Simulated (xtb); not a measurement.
**Geometry relaxation, with input and output: SiHSCl (part 1 of 3)**

System: SiHSCl, SMILES S[Si]Cl.
Method: GFN2-xTB (xtb 6.7.1 later snapshot).

The geometry comes from this level: GFN2-xTB.

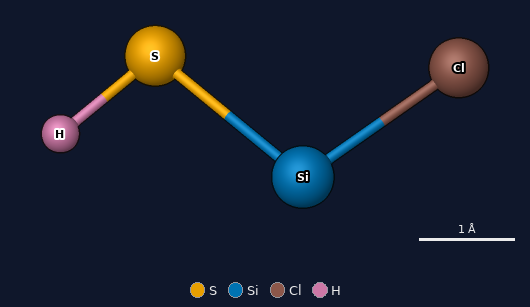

Figure 1. The input geometry (ball-and-stick view, seen at a tilt).

### The input (struc.xyz)
```
4
ClHSSi
S     -0.138240     0.984470    -0.603660
Si    -0.196710    -0.912400     0.480120
Cl     1.762660    -1.048970     1.038200
H     -1.427710     0.976890    -0.914660
```

### File input.inp
```
$chrg 0
$spin 0
$end
```

Run on 1 thread of Arm Neoverse V1, 24 GiB of memory available, shared host.

Launch command:
```bash
xtb struc.xyz --input input.inp --gfn2 --ohess vtight > out.txt 2> xtb.err
```

### What the program printed
```
* xtb version 6.7.1
   ID    Z sym.   atoms
    1   16 S      1
    2   14 Si     2
    3   17 Cl     3
    4    1 H      4

           -------------------------------------------------
          |                Calculation Setup                |
           -------------------------------------------------

          program call               : xtb struc.xyz --input input.inp --gfn2 --ohess vtight
          coordinate file            : struc.xyz
          omp threads                :                     1

           -------------------------------------------------
          |                 G F N 2 - x T B                 |
           -------------------------------------------------

      * Hamiltonian:
        H0-scaling (s, p, d)           1.850000    2.230000    2.230000
        zeta-weighting                 0.500000
      * Dispersion:
        s8                             2.700000
        a1                             0.520000
        a2                             5.000000
        s9                             5.000000
      * Repulsion:
        kExp                           1.500000    1.000000
        rExp                           1.000000
      * Coulomb:
        alpha                          2.000000
        third order                    shell-resolved
        anisotropic                    true
        a3                             3.000000
        a5                             4.000000
        cn-shift                       1.200000
        cn-exp                         4.000000
        max-rad                        5.000000

          ...................................................
          :                      SETUP                      :
          :.................................................:
          :  # basis functions                  31          :
          :  # atomic orbitals                  28          :
          :  # shells                           10          :
          :  # electrons                        18          :
          :  max. iterations                   250          :
          :  Hamiltonian                  GFN2-xTB          :
          :  restarted?                      false          :
          :  GBSA solvation                  false          :
          :  PC potential                    false          :
          :  electronic temp.          300.0000000     K    :
          :  accuracy                    1.0000000          :
          :  -> integral cutoff          0.2500000E+02      :
          :  -> integral neglect         0.1000000E-07      :
          :  -> SCF convergence          0.1000000E-05 Eh   :
          :  -> wf. convergence          0.1000000E-03 e    :
          :  Broyden damping             0.4000000          :
          :  net charge                          0          :
          :  unpaired electrons                  0          :
          ...................................................

 iter      E             dE          RMSdq      gap      omega  full diag
   1    -10.0534504 -0.100535E+02  0.103E+01    2.67       0.0  T
   2    -10.0775869 -0.241365E-01  0.659E+00    2.33       1.0  T
   3    -10.0793240 -0.173714E-02  0.335E+00    2.46       1.0  T
   4    -10.0782580  0.106600E-02  0.178E+00    2.30       1.0  T
   5    -10.0588269  0.194311E-01  0.344E+00    2.87       1.0  T
   6    -10.0812402 -0.224133E-01  0.474E-01    2.51       1.0  T
   7    -10.0814809 -0.240668E-03  0.358E-01    2.51       1.0  T
   8    -10.0815855 -0.104614E-03  0.238E-01    2.49       1.0  T
   9    -10.0815837  0.178214E-05  0.269E-01    2.45       1.0  T
  10    -10.0817244 -0.140630E-03  0.672E-02    2.48       1.0  T
  11    -10.0817237  0.679462E-06  0.388E-02    2.49       1.3  T
  12    -10.0817260 -0.233974E-05  0.224E-02    2.48       2.2  T
  13    -10.0817267 -0.674594E-06  0.106E-02    2.48       4.7  T
  14    -10.0817269 -0.229768E-06  0.223E-03    2.48      22.4  T
  15    -10.0817269 -0.324690E-08  0.161E-03    2.48      31.1  T
  16    -10.0817269  0.419519E-09  0.103E-03    2.48      48.4  T
  17    -10.0817269 -0.175337E-08  0.419E-04    2.48     119.4  T
  18    -10.0817269 -0.448329E-09  0.135E-04    2.48     371.0  T

   *** convergence criteria satisfied after 18 iterations ***

         #    Occupation            Energy/Eh            Energy/eV
      -------------------------------------------------------------
         1        2.0000           -1.0600644             -28.8458
       ...           ...                  ...                  ...
         3        2.0000           -0.6213571             -16.9080
         4        2.0000           -0.4932035             -13.4208
         5        2.0000           -0.4493644             -12.2278
         6        2.0000           -0.4453371             -12.1182
         7        2.0000           -0.4373355             -11.9005
         8        2.0000           -0.3893325             -10.5943
         9        2.0000           -0.3706079             -10.0848 (HOMO)
        10                         -0.2793014              -7.6002 (LUMO)
        11                         -0.2143388              -5.8325
        12                         -0.1803883              -4.9086
        13                         -0.1461388              -3.9766
        14                         -0.0673279              -1.8321
       ...                                ...                  ...
        28                          0.6301664              17.1477
      -------------------------------------------------------------
                  HL-Gap            0.0913065 Eh            2.4846 eV
             Fermi-level           -0.3249547 Eh           -8.8425 eV

 SCC (total)                   0 d,  0 h,  0 min,  0.005 sec
 SCC setup                      ...        0 min,  0.000 sec (  1.407%)
 Dispersion                     ...        0 min,  0.000 sec (  0.442%)
 classical contributions        ...        0 min,  0.000 sec (  0.113%)
 integral evaluation            ...        0 min,  0.001 sec ( 12.873%)
 iterations                     ...        0 min,  0.003 sec ( 66.266%)
 molecular gradient             ...        0 min,  0.001 sec ( 17.461%)
 printout                       ...        0 min,  0.000 sec (  1.187%)

         :::::::::::::::::::::::::::::::::::::::::::::::::::::
         ::                     SUMMARY                     ::
         :::::::::::::::::::::::::::::::::::::::::::::::::::::
         :: total energy             -10.060132894395 Eh    ::
         :: gradient norm              0.000506935461 Eh/a0 ::
         :: HOMO-LUMO gap              2.484576302007 eV    ::
         ::.................................................::
         :: SCC energy               -10.081726989108 Eh    ::
         :: -> isotropic ES            0.017381394648 Eh    ::
         :: -> anisotropic ES         -0.005250925232 Eh    ::
         :: -> anisotropic XC         -0.006686494866 Eh    ::
         :: -> dispersion             -0.002925683830 Eh    ::
         :: repulsion energy           0.021594094713 Eh    ::
         :: add. restraining           0.000000000000 Eh    ::
         :: total charge               0.000000000000 e     ::
         :::::::::::::::::::::::::::::::::::::::::::::::::::::

      -----------------------------------------------------------
     |                   =====================                   |
     |                        A N C O P T                        |
     |                   =====================                   |
     |               Approximate Normal Coordinate               |
     |                Rational Function Optimizer                |
      -----------------------------------------------------------

          ...................................................
          :                      SETUP                      :
          :.................................................:
          :   optimization level         verytight          :
          :   max. optcycles                   200          :
          :   ANC micro-cycles                  20          :
          :   degrees of freedom                 6          :
          :.................................................:
          :   RF solver                   davidson          :
          :   write xtbopt.log                true          :
          :   linear?                        false          :
          :   energy convergence         0.1000000E-06 Eh   :
          :   grad. convergence          0.2000000E-03 Eh/α :
          :   maximum RF displ.          1.0000000          :
          :   Hlow (freq-cutoff)         0.1000000E-01      :
          :   Hmax (freq-cutoff)         5.0000000          :
          :   S6 in model hess.         20.0000000          :
          ...................................................

generating ANC from exact Hessian ...
Using Lindh-Hessian (1995)
 Shifting diagonal of input Hessian by    1.0993785787284993E-002
 Lowest  eigenvalues of input Hessian
    0.010000    0.000000    0.000000    0.000000    0.000000    0.000000
    0.000000    0.011159    0.016301    0.182485    0.328681    0.849627
 Highest eigenvalues
    0.000000    0.011159    0.016301    0.182485    0.328681    0.849627

........................................................................
.............................. CYCLE    1 ..............................
........................................................................

 iter      E             dE          RMSdq      gap      omega  full diag
   1    -10.0817269 -0.100817E+02  0.285E-05    2.48       0.0  T
   2    -10.0817269 -0.945022E-12  0.271E-05    2.48    1843.5  T
   3    -10.0817269 -0.106404E-11  0.855E-06    2.48    5849.7  T
     SCC iter.                  ...        0 min,  0.001 sec
     gradient                   ...        0 min,  0.001 sec
 * total energy  :   -10.0601329 Eh     change       -0.4183498E-10 Eh
   gradient norm :     0.0005079 Eh/α   predicted     0.0000000E+00 (-100.00%)
   displ. norm   :     0.0078681 α      lambda       -0.1531387E-05
   maximum displ.:     0.0049429 α      in ANC's #3, #1, #4, ...

........................................................................
.............................. CYCLE    2 ..............................
........................................................................

 iter      E             dE          RMSdq      gap      omega  full diag
   1    -10.0818460 -0.100818E+02  0.317E-02    2.48       0.0  T
   2    -10.0818461 -0.185062E-06  0.188E-02    2.49       2.7  T
   3    -10.0818462 -0.376565E-07  0.116E-02    2.48       4.3  T
   4    -10.0818463 -0.129728E-06  0.385E-03    2.48      13.0  T
   5    -10.0818463 -0.594048E-08  0.248E-03    2.48      20.1  T
   6    -10.0818463 -0.575302E-08  0.967E-04    2.48      51.7  T
   7    -10.0818463 -0.125178E-08  0.432E-04    2.48     115.7  T
     SCC iter.                  ...        0 min,  0.001 sec
     gradient                   ...        0 min,  0.001 sec
 * total energy  :   -10.0601322 Eh     change        0.7255208E-06 Eh
   gradient norm :     0.0006141 Eh/α   predicted    -0.7656235E-06 (-205.53%)
   displ. norm   :     0.0100839 α      lambda       -0.1916083E-05
   maximum displ.:     0.0085534 α      in ANC's #1, #3, #4, ...

........................................................................
.............................. CYCLE    3 ..............................
........................................................................

 iter      E             dE          RMSdq      gap      omega  full diag
   1    -10.0818248 -0.100818E+02  0.274E-02    2.49       0.0  T
   2    -10.0818248 -0.377980E-07  0.172E-02    2.49       2.9  T
   3    -10.0818248  0.191346E-08  0.662E-03    2.49       7.6  T
   4    -10.0818249 -0.339678E-07  0.362E-03    2.49      13.8  T
   5    -10.0818249 -0.712596E-08  0.186E-03    2.49      26.9  T
   6    -10.0818249 -0.337827E-08  0.121E-03    2.49      41.3  T
   7    -10.0818249 -0.186057E-08  0.414E-04    2.49     120.9  T
   8    -10.0818249 -0.129909E-09  0.242E-04    2.49     206.4  T
     SCC iter.                  ...        0 min,  0.001 sec
     gradient                   ...        0 min,  0.001 sec
 * total energy  :   -10.0601330 Eh     change       -0.7829266E-06 Eh
   gradient norm :     0.0002968 Eh/α   predicted    -0.9568633E-06 (  22.22%)
   displ. norm   :     0.0078975 α      lambda       -0.1156152E-05
   maximum displ.:     0.0071914 α      in ANC's #1, #4, #3, ...

........................................................................
.............................. CYCLE    4 ..............................
........................................................................

 iter      E             dE          RMSdq      gap      omega  full diag
   1    -10.0817029 -0.100817E+02  0.328E-02    2.49       0.0  T
   2    -10.0817030 -0.161444E-06  0.180E-02    2.48       2.8  T
   3    -10.0817030  0.107860E-07  0.106E-02    2.48       4.7  T
   4    -10.0817031 -0.121859E-06  0.369E-03    2.48      13.6  T
   5    -10.0817031 -0.292451E-08  0.107E-03    2.48      46.8  T
   6    -10.0817031 -0.584446E-09  0.495E-04    2.48     100.9  T
   7    -10.0817031 -0.333321E-09  0.290E-04    2.48     172.7  T
     SCC iter.                  ...        0 min,  0.001 sec
     gradient                   ...        0 min,  0.001 sec
 * total energy  :   -10.0601328 Eh     change        0.1295445E-06 Eh
   gradient norm :     0.0004895 Eh/α   predicted    -0.5786396E-06 (-546.67%)
   displ. norm   :     0.0040941 α      lambda       -0.8151359E-06
   maximum displ.:     0.0031027 α      in ANC's #1, #4, #3, ...

........................................................................
.............................. CYCLE    5 ..............................
........................................................................

 iter      E             dE          RMSdq      gap      omega  full diag
   1    -10.0817757 -0.100818E+02  0.180E-02    2.48       0.0  T
   2    -10.0817758 -0.508557E-07  0.958E-03    2.49       5.2  T
   3    -10.0817758  0.204607E-08  0.578E-03    2.48       8.6  T
   4    -10.0817758 -0.399045E-07  0.147E-03    2.49      34.1  T
   5    -10.0817758 -0.106219E-09  0.725E-04    2.49      69.0  T
   6    -10.0817758 -0.108241E-09  0.175E-04    2.49     286.1  T
     SCC iter.                  ...        0 min,  0.001 sec
     gradient                   ...        0 min,  0.001 sec
 * total energy  :   -10.0601334 Eh     change       -0.5914851E-06 Eh
   gradient norm :     0.0000252 Eh/α   predicted    -0.4067173E-06 ( -31.24%)
   displ. norm   :     0.0016318 α      lambda       -0.2030396E-07
   maximum displ.:     0.0014779 α      in ANC's #3, #1, #4, ...

........................................................................
.............................. CYCLE    6 ..............................
........................................................................

 iter      E             dE          RMSdq      gap      omega  full diag
   1    -10.0817822 -0.100818E+02  0.230E-03    2.49       0.0  T
   2    -10.0817822 -0.192610E-08  0.196E-03    2.49      25.5  T
   3    -10.0817822 -0.101978E-08  0.142E-03    2.49      35.3  T
   4    -10.0817822  0.111175E-09  0.109E-03    2.49      45.9  T
   5    -10.0817822 -0.428447E-09  0.169E-04    2.49     295.1  T
   6    -10.0817822 -0.211990E-10  0.851E-05    2.49     587.9  T
     SCC iter.                  ...        0 min,  0.001 sec
     gradient                   ...        0 min,  0.001 sec
 * total energy  :   -10.0601334 Eh     change        0.5088227E-08 Eh
   gradient norm :     0.0000408 Eh/α   predicted    -0.1099289E-07 (-316.05%)
   displ. norm   :     0.0009342 α      lambda       -0.1831834E-07
   maximum displ.:     0.0007735 α      in ANC's #3, #1, #4, ...

........................................................................
.............................. CYCLE    7 ..............................
........................................................................

 iter      E             dE          RMSdq      gap      omega  full diag
   1    -10.0817763 -0.100818E+02  0.145E-03    2.49       0.0  T
   2    -10.0817763 -0.961085E-09  0.121E-03    2.49      41.4  T
   3    -10.0817763 -0.578440E-09  0.814E-04    2.49      61.4  T
   4    -10.0817763  0.125997E-10  0.660E-04    2.49      75.8  T
     SCC iter.                  ...        0 min,  0.001 sec
     gradient                   ...        0 min,  0.001 sec
 * total energy  :   -10.0601334 Eh     change       -0.1268450E-07 Eh
   gradient norm :     0.0000039 Eh/α   predicted    -0.8634856E-08 ( -31.93%)
   displ. norm   :     0.0000570 α      lambda        0.1583580E-08
   maximum displ.:     0.0000544 α      in ANC's #1, #4, #3, ...

   *** GEOMETRY OPTIMIZATION CONVERGED AFTER 7 ITERATIONS ***

------------------------------------------------------------------------
 total energy gain   :        -0.0000005 Eh       -0.0003 kcal/mol
 total RMSD          :         0.0011402 a0        0.0006 Å
 total power (kW/mol):        -0.0001977 (step)   -0.0825 (real)
------------------------------------------------------------------------
```

The xtb run behind this (4 atoms in its input) took 0.11 s on one thread of Arm Neoverse V1. The machine was shared with other jobs.
